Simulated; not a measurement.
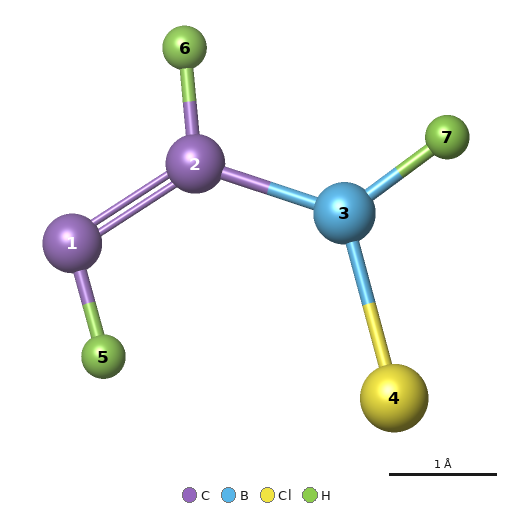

Numbered structure. The species has charge −1 and is a spin singlet. The computed structure is the end point of a PBE0-D4/def2-TZVPD optimisation. No frequency run is at hand to confirm it as a minimum.

What is the geometry at C1?

Answer. C1 has 2 neighbours (C2 at 1.38, H5 at 1.11 Å); the arrangement is bent.

Describe the coordination of atom 2.

Answer. C2 has 3 neighbours (C1 at 1.38, B3 at 1.49, H6 at 1.10 Å); the arrangement is trigonal planar.

How are the neighbours of atom 3 arranged?

Answer. B3 has 3 neighbours (C2 at 1.49, Cl4 at 1.82, H7 at 1.21 Å); the arrangement is trigonal planar.

What is the dihedral angle C1–C2–B3–Cl4?

Answer. 0° in size, that is syn (eclipsed).

Run time: the PBE0-D4/def2-TZVPD relaxation behind this (7 atoms in its input) took 30 s (wall time) on 2 threads of Arm Neoverse V2. The host was shared with other jobs. The program was a development build.
